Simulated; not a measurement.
The system is CdAg in the L10 ordering, space group P4/mmm.

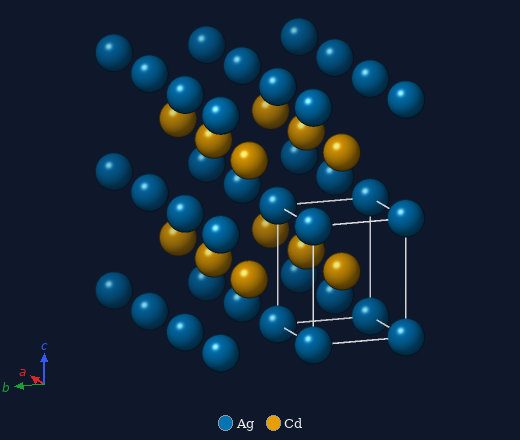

The structure (silver blue, cadmium orange). 3×2×2 cells are drawn. Some periodic images of atoms are drawn too.

```cif
data_structure
_symmetry_space_group_name_H-M 'P 1'
_symmetry_Int_Tables_number 1
_cell_length_a 3.1618
_cell_length_b 3.1618
_cell_length_c 3.8875
_cell_angle_alpha 90.000
_cell_angle_beta 90.000
_cell_angle_gamma 90.000
_cell_volume 38.86
loop_
_atom_site_label
_atom_site_type_symbol
_atom_site_fract_x
_atom_site_fract_y
_atom_site_fract_z
_atom_site_occupancy
Ag1 Ag 0.00000 0.00000 0.00000 1
Cd2 Cd 0.50000 0.50000 0.50000 1
```

Level of theory: DFT PBE, scalar-relativistic, plane waves, PAW. Run with cutoff 420 eV, 6×6×4 k-mesh, Methfessel-Paxton occupations, smearing width 0.2 eV, 8×8×8 scattering mesh, electron occupations off, 2×2×1 q-mesh. The q mesh has one point along an axis, so branches along it are rough. The resistivity is not converged: the component that moves most changes by 88 % between the two finest meshes at 300 K. The structure is a hand-built model.

Phonon-limited, linearised Boltzmann equation on a 8x8x8 mesh.

The structure was built from a prototype and need not be the compound's stable phase.

Question: What does the calculation give for the resistivity against temperature?

Above the Debye range the phonon population grows as T, and so does the scattering: the resistivity is close to linear in T. The resistivity is 4.28 μΩ cm at 300 K (along x), going as T^1.0 above 200 K; 3.38 μΩ cm at 300 K (along z), going as T^1.0 above 200 K.

Resistivity against temperature; values in μΩ cm:

```csv
temperature (K),along x,along z
20,0.0213,0.0176
50,0.406,0.330
77,0.873,0.698
100,1.25,0.997
150,2.04,1.61
200,2.80,2.21
300,4.28,3.38
400,5.74,4.54
600,8.67,6.86
800,11.6,9.18
```

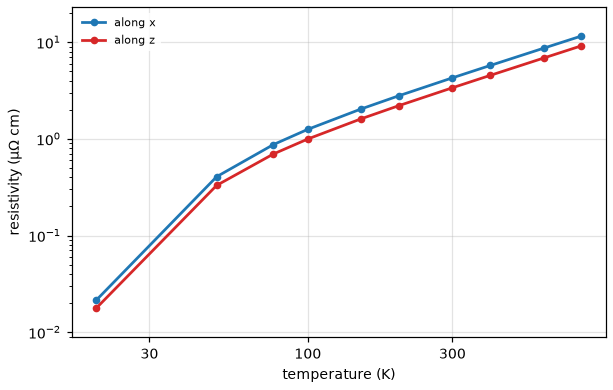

Resistivity against temperature.

Measured cost: 30 s on 4 threads of Arm Neoverse V2, shared host (DFPT phonons and electron-phonon coupling, PBE, CdAg, 2 atoms, k-mesh 6×6×4, cutoff 420 eV, q-mesh 2×2×1, dense mesh 8×8×8).

[Logs are printed without paths, hosts, clocks, repeated set-up lines and the standing remarks that a program may print on its own settings, such as how far it seeks lower states.]

[Hosts, paths, dates, database ids (printed as entryN), source tags and the programs' standing remarks are cut or masked in the printed files.]
